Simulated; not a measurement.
# KC2: a trial structure relaxed

Aim: relax KC2 from this start, CaC2 type (I4/mmm, No. 139), and see where it ends.

Method: DFT PBE, scalar-relativistic, plane waves, PAW.

3 further runs of the same task are left out: 3 set aside as unsound or not needed.

## 1. Starting point

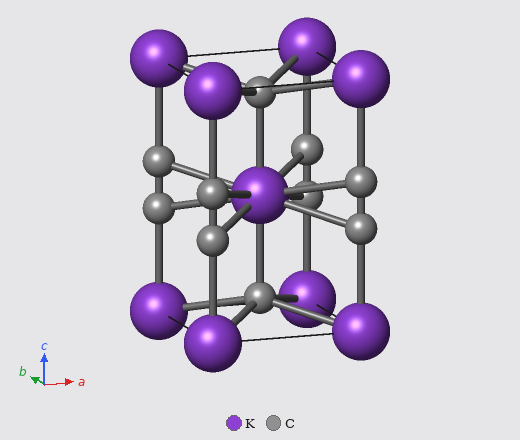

Start, viewed slightly off an axis; potassium purple, carbon grey. Atoms on the faces are drawn again on the opposite ones. The cell drawn here is the conventional one.

Structure file:

```cif
data_structure
_symmetry_space_group_name_H-M 'P 1'
_symmetry_Int_Tables_number 1
_cell_length_a 4.3870
_cell_length_b 4.3870
_cell_length_c 4.3870
_cell_angle_alpha 124.999
_cell_angle_beta 124.999
_cell_angle_gamma 81.541
_cell_volume 54.54
loop_
_atom_site_label
_atom_site_type_symbol
_atom_site_fract_x
_atom_site_fract_y
_atom_site_fract_z
_atom_site_occupancy
K1 K 0.00000 0.00000 0.00000 1
C1 C 0.59300 0.59300 0.00000 1
C2 C 0.40700 0.40700 0.00000 1
```

This is candidate A: CaC2 type (I4/mmm, No. 139).

## 2. A first look at the start (candidate A)

File input.yaml:

```yaml
crystal:
  lattice:
    - [-2.0257601818, 2.0257601818, 3.3224550025]
    - [2.0257601818, -2.0257601818, 3.3224550025]
    - [2.0257601818, 2.0257601818, -3.3224550025]
  atoms:
    - { symbol: K, position: [0.0, 0.0, 0.0] }
    - { symbol: C, position: [0.593, 0.593, 0.0] }
    - { symbol: C, position: [0.407, 0.407, 0.0] }
basis:
  ecutwfc: 420
kpoints:
  mp_grid: { grid: [6, 6, 6] }
hamiltonian:
  xc: pbe
scf:
  occupations: { method: gaussian, width: 0.1 }
  lower_state_search: "off"
output:
  forces: true
  stress: true
  eigenvalues: true
```

The run is started by

```bash
$ dft run input.yaml --threads 1 --pin off --max-ram 2560MiB --backend cpu --events-out ev --progress --plain --runs-dir out
```

Output, shortened:

```text
Warning: RAYON_NUM_THREADS=1 ignored (pool sized by the plan → 1); use --threads N
[...]
Pseudopotentials: kind: paw
Pseudopotential: K, paw, valence charge 9, recommended cutoff 420 eV (normal), K.paw
Pseudopotential: C, paw, valence charge 4, recommended cutoff 420 eV (normal), C.paw
Functional definition: PBE
[...]
Crystal: 3 atoms, lattice volume = 54.537 Å³
Basis set: ecut = 420 eV, 1055 PW (Γ), exchange–correlation on 60×60×60 points (8 copies of the dense FFT grid, shifted against one another)
Bands: 13, of which v1, the nominal top of the filled ones, is band 9 counted from 1 (8 counted from 0)
Symmetry: 16 space group operations
Space group: I4/mmm (ITA 139), of the structure as read, at distance tolerance 3.8e-5 Å
[...]
SCF converged after 9 iterations
Free energy (F): -2035.320627 eV
[...]
E sigma→0 (E₀):  -2035.312469 eV
Entropy (-TS):   -0.016316 eV (-5.439 meV/atom)
Fermi energy:    1.950083 eV
[...]
--- Forces (eV/Å), atoms counted from 1 ---
  atom   1  K      0.00000000     0.00000000    -0.00000000
  atom   2  C      0.00000000    -0.00000000     1.39453489
  atom   3  C     -0.00000000    -0.00000000    -1.39453489
[...]
--- Stress (GPa, compression-positive) ---
        6.020389       0.000000       0.000000
        0.000000       6.020389      -0.000000
        0.000000      -0.000000      13.776731
  P = ⅓ Tr σ = 8.6058 GPa (86.058 kbar)
--- Band table (eV; the first three rows and the last of 30) ---
  k-point 0: bands = ["-25.0919", "-10.1607", "-8.6299", "-8.5497", "-8.5497", "0.0236", "0.5015", "1.7574", "1.7574", "7.2224", "7.2224", "10.1230", "10.2145"]
[...]
```

Wall time 0.83 s (1 thread of Intel Xeon 6975P-C (Granite Rapids), shared host); peak memory 0.33 GiB.

Read-out: pressure 8.6 GPa, largest force 1.39 eV/Å, gap on this mesh none (metal). With stress or forces this large, a rough relaxation on a coarse mesh goes ahead of the careful one.

## 3. Coarse relaxation (candidate A)

input.yaml: that of step 2 with these lines changed.

```diff
@@ -22 +22,6 @@
   eigenvalues: true
+relax:
+  adjacent_minimum: "off"
+  f_tol: 0.04
+  max_steps: 70
+  cell: { stress_tol: 0.4 }
```

The run is started by

```bash
$ dft run input.yaml --threads 1 --pin off --max-ram 2560MiB --backend cpu --events-out ev --progress --plain --runs-dir out
```

Output:

```text
Warning: RAYON_NUM_THREADS=1 ignored (pool sized by the plan → 1); use --threads N
Engine: dft, x86_64-unknown-linux-gnu
[... 4 set-up lines as earlier in the session ...]
  parameter kappa = 0.804
  parameter beta = 0.06672455060314922
  exchange = pbe_x(kappa = kappa, mu = beta*pi^2/3)
  correlation = pbe_c(beta = beta)
Crystal: 3 atoms, lattice volume = 54.537 Å³
Basis set: ecut = 420 eV, 1055 PW (Γ), exchange–correlation on 60×60×60 points (8 copies of the dense FFT grid, shifted against one another)
Bands: 13, of which v1, the nominal top of the filled ones, is band 9 counted from 1 (8 counted from 0)
[... 2 set-up lines as earlier in the session ...]
k-points: 30 of 216
Non-local potential: K, projectors of the file, l = 0: 3, l = 1: 2, l = 2: 2
Non-local potential: C, projectors of the file, l = 0: 2, l = 1: 2, l = 2: 1
PAW form: soft (Blöchl's): semilocal exchange-correlation on the pseudo side does not see the compensation charge
PAW one-centre angular grid: K, 110 points (default); XC on 64 Gauss nodes
PAW one-centre angular grid: C, 110 points (default); XC on 64 Gauss nodes
Initial density: superposition of atomic densities (neutral atoms: chi_scale 0, normalization atom), corrected by the library's trained network
Initial wavefunctions: pseudopotential atomic-orbital guess
Functional: x = pbe(κ = 0.804, μ = 0.2195149727645171), c = pbe(β = 0.06672455060314922)
SCF iter   1: F=—  HF=-2035.340142 eV  |F-HF|=—  |Δ(HF+E_count)|=         —  Δρ=1.49e-2  dr2=7.03e-2  ethr=1.77e-3  ⟨swp⟩=5.0  Hψ=2372  notcnv=0
preconditioner: auto → LDOS  [metal: Δε(μ)=0.037 eV  Ē_g=13.473 eV  σ=0.100 eV  W_gap=0.21  n_scr=14 (ndim 8)  ℏωp=19.5 eV  f_vac=0.035  D(μ)=2.97/eV (n_scr^D=26)  β→1.0]
SCF iter   2: F=—  HF=-2035.316741 eV  |F-HF|=—  |Δ(HF+E_count)|=   2.34e-2  Δρ=5.80e-3  dr2=1.28e-2  ethr=4.14e-4  ⟨swp⟩=2.0  Hψ=871  notcnv=0
SCF iter   3: F=—  HF=-2035.319415 eV  |F-HF|=—  |Δ(HF+E_count)|=   2.67e-3  Δρ=3.10e-3  dr2=3.04e-3  ethr=7.55e-5  ⟨swp⟩=2.2  Hψ=609  notcnv=0
SCF iter   4: F=—  HF=-2035.320584 eV  |F-HF|=—  |Δ(HF+E_count)|=   1.17e-3  Δρ=8.17e-4  dr2=3.09e-4  ethr=1.79e-5  ⟨swp⟩=2.0  Hψ=499  notcnv=0
SCF iter   5: F=—  HF=-2035.320629 eV  |F-HF|=—  |Δ(HF+E_count)|=   4.51e-5  Δρ=3.29e-4  dr2=3.28e-5  ethr=1.82e-6  ⟨swp⟩=2.0  Hψ=588  notcnv=0
SCF iter   6: F=—  HF=-2035.320621 eV  |F-HF|=—  |Δ(HF+E_count)|=   8.71e-6  Δρ=2.26e-4  dr2=8.73e-6  ethr=1.93e-7  ⟨swp⟩=2.8  Hψ=656  notcnv=0
SCF iter   7: F=—  HF=-2035.320623 eV  |F-HF|=—  |Δ(HF+E_count)|=   2.70e-6  Δρ=1.34e-4  dr2=3.16e-6  ethr=5.14e-8  ⟨swp⟩=2.0  Hψ=588  notcnv=0
SCF iter   8: F=—  HF=-2035.320626 eV  |F-HF|=—  |Δ(HF+E_count)|=   2.64e-6  Δρ=3.47e-5  dr2=1.53e-7  ethr=1.86e-8  ⟨swp⟩=2.0  Hψ=584  notcnv=0
SCF iter   9: F=-2035.320627 eV  HF=-2035.320627 eV  |F-HF|=1.88e-8  |Δ(HF+E_count)|=   5.55e-7  Δρ=5.53e-6  dr2=2.93e-9  ethr=5.88e-10  ⟨swp⟩=5.2  Hψ=1767  notcnv=0
SCF 1 converged in 9 iterations: F = -2035.320627 eV  dr2 = 2.93e-9
relax step   1: F+E_penalty+E_count = -2035.32062669 eV  Δ(F+E_penalty+E_count) = +0.000e0 eV  max|allowed force component| = 1.395e0 eV/Å  Δτ_max = 0.0000 Å  P = +8.606 GPa  Ω = 54.537 Å³  (9 SCF iters, dr2 threshold 1.00e-7 eV, accepted)
Crystal: 3 atoms, lattice volume = 61.979 Å³
Basis set: ecut = 420 eV, 1223 PW (Γ), exchange–correlation on 60×60×60 points (8 copies of the dense FFT grid, shifted against one another)
Initial density: handed on by an earlier stage of this run
Initial wavefunctions: those handed on with the density
iter 1 solved again at ethr=4.83e-4 eV; its pass at ethr=3.10e-3 eV (dr2=8.21e-2 eV) is discarded
SCF iter   1: F=—  HF=-2035.560796 eV  |F-HF|=—  |Δ(HF+E_count)|=         —  Δρ=9.69e-3  dr2=8.21e-2  ethr=4.83e-4  ⟨swp⟩=1.0  Hψ=2645  notcnv=0
preconditioner: auto → LDOS  [metal: Δε(μ)=0.008 eV  Ē_g=13.199 eV  σ=0.100 eV  W_gap=0.05  n_scr=14 (ndim 8)  ℏωp=18.3 eV  f_vac=0.062  D(μ)=4.76/eV (n_scr^D=60)  β→1.0]
SCF iter   2: F=—  HF=-2035.530723 eV  |F-HF|=—  |Δ(HF+E_count)|=   3.01e-2  Δρ=7.90e-3  dr2=1.51e-2  ethr=4.83e-4  ⟨swp⟩=2.0  Hψ=630  notcnv=0
SCF iter   3: F=—  HF=-2035.533261 eV  |F-HF|=—  |Δ(HF+E_count)|=   2.54e-3  Δρ=5.00e-3  dr2=9.34e-3  ethr=8.87e-5  ⟨swp⟩=1.1  Hψ=392  notcnv=0
SCF iter   4: F=—  HF=-2035.531634 eV  |F-HF|=—  |Δ(HF+E_count)|=   1.63e-3  Δρ=3.30e-3  dr2=2.11e-3  ethr=5.49e-5  ⟨swp⟩=2.3  Hψ=513  notcnv=0
SCF iter   5: F=—  HF=-2035.532455 eV  |F-HF|=—  |Δ(HF+E_count)|=   8.21e-4  Δρ=2.19e-3  dr2=7.41e-4  ethr=1.24e-5  ⟨swp⟩=2.0  Hψ=632  notcnv=0
SCF iter   6: F=—  HF=-2035.533539 eV  |F-HF|=—  |Δ(HF+E_count)|=   1.08e-3  Δρ=1.00e-3  dr2=1.80e-4  ethr=4.36e-6  ⟨swp⟩=2.1  Hψ=623  notcnv=0
SCF iter   7: F=—  HF=-2035.533841 eV  |F-HF|=—  |Δ(HF+E_count)|=   3.02e-4  Δρ=2.34e-4  dr2=1.75e-5  ethr=1.06e-6  ⟨swp⟩=2.5  Hψ=573  notcnv=0
SCF iter   8: F=—  HF=-2035.533852 eV  |F-HF|=—  |Δ(HF+E_count)|=   1.04e-5  Δρ=8.09e-5  dr2=1.14e-6  ethr=1.03e-7  ⟨swp⟩=2.0  Hψ=590  notcnv=0
SCF iter   9: F=-2035.533854 eV  HF=-2035.533854 eV  |F-HF|=3.67e-7  |Δ(HF+E_count)|=   2.43e-6  Δρ=2.94e-5  dr2=1.37e-7  ethr=1.76e-9  ⟨swp⟩=6.0  Hψ=1825  notcnv=0
SCF 2 converged in 9 iterations: F = -2035.533854 eV  dr2 = 1.37e-7
relax step   2: F+E_penalty+E_count = -2035.53385444 eV  Δ(F+E_penalty+E_count) = -2.132e-1 eV  max|allowed force component| = 6.135e-1 eV/Å  Δτ_max = 0.0223 Å  P = +2.953 GPa  Ω = 61.979 Å³  energy of the carried Pulay correction = -8.118e-3 eV  (9 SCF iters, dr2 threshold 3.00e-7 eV, accepted)
Crystal: 3 atoms, lattice volume = 66.337 Å³
Basis set: ecut = 420 eV, 1275 PW (Γ), exchange–correlation on 60×60×60 points (8 copies of the dense FFT grid, shifted against one another)
iter 1 solved again at ethr=1.22e-4 eV; its pass at ethr=3.10e-3 eV (dr2=2.08e-2 eV) is discarded
SCF iter   1: F=—  HF=-2035.577688 eV  |F-HF|=—  |Δ(HF+E_count)|=         —  Δρ=4.76e-3  dr2=2.03e-2  ethr=1.22e-4  ⟨swp⟩=1.0  Hψ=2568  notcnv=0
preconditioner: auto → LDOS  [metal: Δε(μ)=0.017 eV  Ē_g=13.103 eV  σ=0.100 eV  W_gap=0.10  n_scr=14 (ndim 8)  ℏωp=17.7 eV  f_vac=0.064  D(μ)=5.34/eV (n_scr^D=60)  β→1.0]
SCF iter   2: F=—  HF=-2035.569942 eV  |F-HF|=—  |Δ(HF+E_count)|=   7.75e-3  Δρ=3.96e-3  dr2=4.03e-3  ethr=1.20e-4  ⟨swp⟩=2.0  Hψ=596  notcnv=0
SCF iter   3: F=—  HF=-2035.570704 eV  |F-HF|=—  |Δ(HF+E_count)|=   7.62e-4  Δρ=2.62e-3  dr2=2.65e-3  ethr=2.37e-5  ⟨swp⟩=1.0  Hψ=390  notcnv=0
SCF iter   4: F=—  HF=-2035.570179 eV  |F-HF|=—  |Δ(HF+E_count)|=   5.25e-4  Δρ=1.83e-3  dr2=7.10e-4  ethr=1.56e-5  ⟨swp⟩=2.3  Hψ=514  notcnv=0
SCF iter   5: F=—  HF=-2035.570456 eV  |F-HF|=—  |Δ(HF+E_count)|=   2.77e-4  Δρ=1.21e-3  dr2=2.53e-4  ethr=4.17e-6  ⟨swp⟩=2.0  Hψ=614  notcnv=0
SCF iter   6: F=—  HF=-2035.570859 eV  |F-HF|=—  |Δ(HF+E_count)|=   4.03e-4  Δρ=5.54e-4  dr2=6.11e-5  ethr=1.49e-6  ⟨swp⟩=2.2  Hψ=653  notcnv=0
SCF iter   7: F=—  HF=-2035.570981 eV  |F-HF|=—  |Δ(HF+E_count)|=   1.22e-4  Δρ=1.36e-4  dr2=6.69e-6  ethr=3.59e-7  ⟨swp⟩=2.5  Hψ=588  notcnv=0
SCF iter   8: F=—  HF=-2035.570986 eV  |F-HF|=—  |Δ(HF+E_count)|=   5.70e-6  Δρ=4.23e-5  dr2=4.01e-7  ethr=3.94e-8  ⟨swp⟩=2.0  Hψ=584  notcnv=0
SCF iter   9: F=-2035.570987 eV  HF=-2035.570987 eV  |F-HF|=1.87e-7  |Δ(HF+E_count)|=   7.21e-7  Δρ=1.87e-5  dr2=5.91e-8  ethr=1.76e-9  ⟨swp⟩=5.1  Hψ=1740  notcnv=0
SCF 3 converged in 9 iterations: F = -2035.570987 eV  dr2 = 5.91e-8
relax step   3: F+E_penalty+E_count = -2035.57098724 eV  Δ(F+E_penalty+E_count) = -3.713e-2 eV  max|allowed force component| = 1.331e-1 eV/Å  Δτ_max = 0.0114 Å  P = +0.664 GPa  Ω = 66.337 Å³  energy of the carried Pulay correction = -1.241e-2 eV  (9 SCF iters, dr2 threshold 3.00e-7 eV, accepted)
[... 13 lines left out ...]
relax step   4: F+E_penalty+E_count = -2035.57291895 eV  Δ(F+E_penalty+E_count) = -1.932e-3 eV  max|allowed force component| = 1.449e-2 eV/Å  Δτ_max = 0.0050 Å  P = +0.071 GPa  Ω = 67.719 Å³  energy of the carried Pulay correction = -1.371e-2 eV  (8 SCF iters, dr2 threshold 3.00e-7 eV, accepted)
[... 14 lines left out ...]
relax step   5: F+E_penalty+E_count = -2035.60857577 eV  Δ(F+E_penalty+E_count) = -3.566e-2 eV  max|allowed force component| = 2.026e-2 eV/Å  Δτ_max = 0.0000 Å  P = +0.652 GPa  Ω = 67.719 Å³  stress off target by 8.00e-1 GPa  SCF on the basis re-selected at this cell (its energy is not comparable with the rows above)  (9 SCF iters)
[... 14 lines left out ...]
relax step   6: F+E_penalty+E_count = -2035.60764860 eV  Δ(F+E_penalty+E_count) = +9.272e-4 eV  max|allowed force component| = 7.959e-1 eV/Å  Δτ_max = 0.0109 Å  P = +1.045 GPa  Ω = 69.110 Å³  energy of the carried Pulay correction = -1.300e-3 eV  (8 SCF iters, dr2 threshold 3.00e-7 eV, accepted)
[... 13 lines left out ...]
relax step   7: F+E_penalty+E_count = -2035.61197756 eV  Δ(F+E_penalty+E_count) = -4.329e-3 eV  max|allowed force component| = 6.878e-2 eV/Å  Δτ_max = 0.0021 Å  P = +0.182 GPa  Ω = 69.948 Å³  energy of the carried Pulay correction = -2.204e-3 eV  (8 SCF iters, dr2 threshold 3.00e-7 eV, accepted)
[... 12 lines left out ...]
relax step   8: F+E_penalty+E_count = -2035.61167726 eV  Δ(F+E_penalty+E_count) = +3.003e-4 eV  max|allowed force component| = 4.101e-3 eV/Å  Δτ_max = 0.0010 Å  P = +0.012 GPa  Ω = 70.416 Å³  energy of the carried Pulay correction = -2.734e-3 eV  (7 SCF iters, dr2 threshold 2.96e-7 eV, accepted)
Basis set: ecut = 420 eV, 1373 PW (Γ), exchange–correlation on 72×72×72 points (8 copies of the dense FFT grid, shifted against one another)
iter 1 solved again at ethr=2.38e-8 eV; its pass at ethr=3.10e-3 eV (dr2=4.04e-6 eV) is discarded
SCF iter   1: F=—  HF=-2035.614447 eV  |F-HF|=—  |Δ(HF+E_count)|=         —  Δρ=1.24e-4  dr2=1.85e-6  ethr=2.38e-8  ⟨swp⟩=3.4  Hψ=3521  notcnv=0
preconditioner: auto → LDOS  [metal: Δε(μ)=0.017 eV  Ē_g=13.067 eV  σ=0.100 eV  W_gap=0.10  n_scr=14 (ndim 8)  ℏωp=17.1 eV  f_vac=0.065  D(μ)=5.70/eV (n_scr^D=60)  β→1.0]
SCF iter   2: F=—  HF=-2035.614453 eV  |F-HF|=—  |Δ(HF+E_count)|=   6.80e-6  Δρ=2.12e-5  dr2=1.48e-7  ethr=1.09e-8  ⟨swp⟩=2.0  Hψ=622  notcnv=0
SCF iter   3: F=—  HF=-2035.614453 eV  |F-HF|=—  |Δ(HF+E_count)|=   9.58e-8  Δρ=1.55e-5  dr2=6.28e-8  ethr=8.73e-10  ⟨swp⟩=2.4  Hψ=560  notcnv=0
SCF iter   4: F=—  HF=-2035.614454 eV  |F-HF|=—  |Δ(HF+E_count)|=   6.56e-8  Δρ=1.11e-5  dr2=2.96e-8  ethr=3.69e-10  ⟨swp⟩=1.8  Hψ=472  notcnv=0
SCF iter   5: F=—  HF=-2035.614454 eV  |F-HF|=—  |Δ(HF+E_count)|=   5.10e-8  Δρ=5.18e-6  dr2=6.40e-9  ethr=1.74e-10  ⟨swp⟩=2.1  Hψ=527  notcnv=0
SCF iter   6: F=—  HF=-2035.614454 eV  |F-HF|=—  |Δ(HF+E_count)|=   8.08e-9  Δρ=2.87e-6  dr2=2.67e-9  ethr=1.13e-11  ⟨swp⟩=4.0  Hψ=1228  notcnv=0
SCF iter   7: F=-2035.614454 eV  HF=-2035.614454 eV  |F-HF|=2.12e-10  |Δ(HF+E_count)|=   2.24e-9  Δρ=1.20e-6  dr2=4.63e-10  ethr=1.13e-11  ⟨swp⟩=4.0  Hψ=1150  notcnv=0
SCF 9 converged in 7 iterations: F = -2035.614454 eV  dr2 = 4.63e-10
relax step   9: F+E_penalty+E_count = -2035.61445357 eV  Δ(F+E_penalty+E_count) = -2.776e-3 eV  max|allowed force component| = 6.521e-3 eV/Å  Δτ_max = 0.0000 Å  P = +0.022 GPa  Ω = 70.416 Å³  stress off target by 2.60e-2 GPa  SCF on the basis re-selected at this cell (its energy is not comparable with the rows above)  (7 SCF iters)
basis re-selected at this cell: Δ(F+E_penalty+E_count) = -2.776e-3 eV, ΔP = +0.010 GPa vs the last step (what re-selecting the basis moved, of the pressure what is left beyond the Pulay correction that the steps carried, after the strain that the cell walked since its last selection, with what the two solves' SCF thresholds leave and, on support functions, any second-order correction that the steps lacked; it is no measure of the basis error at this ecutwfc). The dense FFT grid was sized anew with the basis: this SCF ran on 36×36×36 points, the steps before it on 32×32×32, so part of this shift can come from that change (see relax.cell in the input reference). This SCF's stress stands 2.60e-2 GPa from its target on what of the cell is left free (relax.cell.stress_tol is 4.00e-1 GPa) and its largest allowed force component is 6.52e-3 eV/Å (relax.f_tol is 4.00e-2 eV/Å): within both
SCF converged after 7 iterations
Free energy (F): -2035.614454 eV
Harris-Foulkes:  -2035.614454 eV  (|F-HF|=2.12e-10)
Internal energy: -2035.585942 eV  (E = F + TS)
E sigma→0 (E₀):  -2035.600198 eV
Entropy (-TS):   -0.028512 eV (-9.504 meV/atom)
Fermi energy:    0.220625 eV
--- Per-component energies (eV) ---
  E_band       = -148.959105
  E_kinetic    = 420.591804
  E_local      = -921.755119  (includes V_loc(G=0)·N_el)
  E_nonlocal   = 69.628411
  E_hartree    = 300.465285
  E_xc         = -227.204088
  E_vxc        = -278.156633  (∫ρ·V_xc dr)
  E_paw        = -978.780396  (= ΣΔE_a)
  E_vpaw       = -40.198151  (= ΣTr[D̂ρ^β])
  E_aug_tail   = 0.000007  (compensation charges beyond the density's cutoff)
  E_ewald      = -698.531845
  E_smearing   = -0.028512  (= −TS)
  E_closure    = -0.000000  (closes the sum)
  Σ components = -2035.614454   (vs F -2035.614454, Δ=0.00e0)
--- Forces (eV/Å), atoms counted from 1 ---
  atom   1  K      0.00000000     0.00000000     0.00000000
  atom   2  C      0.00000000    -0.00000000    -0.00652143
  atom   3  C      0.00000000    -0.00000000     0.00652143
  max |Σ_I F_I| component: 7.63e-17 eV/Å
--- Stress (GPa, compression-positive) ---
        0.026026       0.000000       0.000000
        0.000000       0.026026      -0.000000
        0.000000      -0.000000       0.014279
  P = ⅓ Tr σ = 0.0221 GPa (0.221 kbar)
--- Band table (eV; the first three rows and the last of 30) ---
  k-point 0: bands = ["-27.3395", "-11.5244", "-10.8366", "-10.7987", "-10.7987", "-1.9581", "-0.7617", "0.0455", "0.0455", "5.7767", "5.7767", "7.4122", "8.2297"]
  k-point 1: bands = ["-27.3368", "-11.6275", "-10.8436", "-10.8163", "-10.6696", "-2.0411", "-0.8139", "-0.0262", "-0.0134", "5.3502", "6.2729", "7.9391", "8.8753"]
  k-point 2: bands = ["-27.3316", "-11.6026", "-10.8585", "-10.8517", "-10.7082", "-2.1724", "-0.7697", "-0.1396", "0.0632", "4.6866", "7.0717", "8.8637", "10.4148"]
  k-point 29: bands = ["-27.3347", "-11.4618", "-10.9390", "-10.8203", "-10.8203", "-2.7460", "-0.1807", "-0.1807", "0.5613", "7.0341", "7.5243", "7.5243", "7.6938"]
--- Relaxed structure (7 steps of the walk, 7 accepted, 2 SCFs on fresh bases) ---
  F+E_penalty+E_count = -2035.61445357 eV   max|allowed force component| = 6.521e-3 eV/Å   (the final SCF, on the basis selected at the relaxed cell)
  cell:  # Å, volume = 70.4161 Å³
    - [-2.187235222941676, 2.187235222941676, 3.67977133354282]
    - [2.187235222941676, -2.187235222941676, 3.67977133354282]
    - [2.187235222941676, 2.187235222941676, -3.67977133354282]
  atoms:
    - { symbol: K, position: [-2.284279306021549e-19, -2.284279306021551e-19, 1.949717964765895e-34] }
    - { symbol: C, position: [0.5856902736729842, 0.5856902736729842, -2.8300255120072315e-34] }
    - { symbol: C, position: [0.4143097263270156, 0.4143097263270156, -2.1056577468364032e-35] }
```

It took 8.7 s on 1 thread of Intel Xeon 6975P-C (Granite Rapids), shared host; peak memory 0.38 GiB.

Step by step:

| step | energy from step 1 (eV/cell) | largest force component (eV/Å) | pressure (GPa) | volume (Å³) |
| --- | --- | --- | --- | --- |
| 1 | 0.0000 | 1.3945 | 8.61 | 54.54 |
| 2 | -0.2132 | 0.6135 | 2.95 | 61.98 |
| 3 | -0.2504 | 0.1331 | 0.66 | 66.34 |
| 4 | -0.2523 | 0.0145 | 0.07 | 67.72 |
| 5 | -0.2879 | 0.0203 | 0.65 | 67.72 |
| 6 | -0.2870 | 0.7959 | 1.04 | 69.11 |
| 7 | -0.2914 | 0.0688 | 0.18 | 69.95 |
| 8 | -0.2911 | 0.0041 | 0.01 | 70.42 |
| 9 | -0.2938 | 0.0065 | 0.02 | 70.42 |

Step 1 is the start. Steps 5, 9 each repeat the geometry before them on a plane-wave basis chosen anew, so the energy can jump there without any move. The walk judges its steps with a correction for the finite basis (Pulay term) that this column leaves out, so accepted steps can climb here and lower ones be refused.

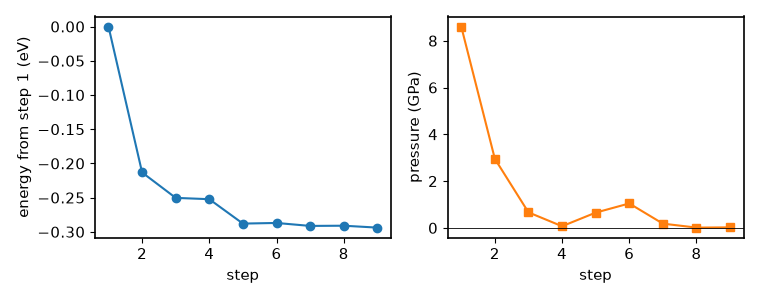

Energy and pressure along the relaxation.

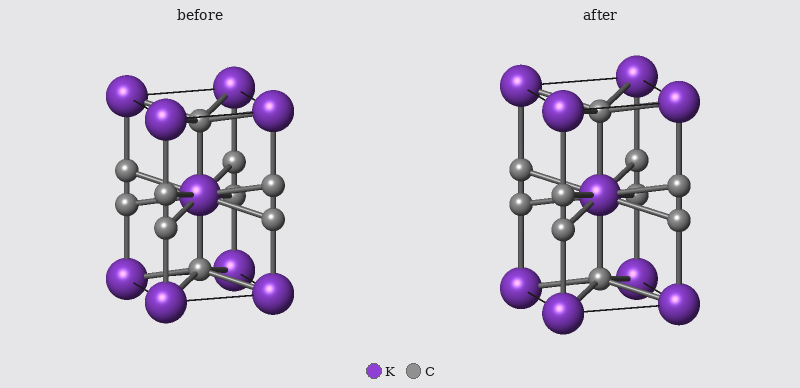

Before and after, at one scale.

Lengths and angles in the start's conventional setting:

|  | before | after | change |
| --- | --- | --- | --- |
| a (Å) | 4.052 | 4.374 | +8.0 % |
| b (Å) | 4.052 | 4.374 | +8.0 % |
| c (Å) | 6.645 | 7.360 | +10.8 % |
| volume (Å³/atom) | 18.18 | 23.47 | +29.1 % |
| shortest distance (Å) | 1.236 | 1.261 | +2.0 % |
| space group (0.01 Å) | I4/mmm | I4/mmm | same |

The run keeps the 16 symmetry operations of the start, so it could not have lowered the symmetry.

(Part 1 of 3 ends here.)
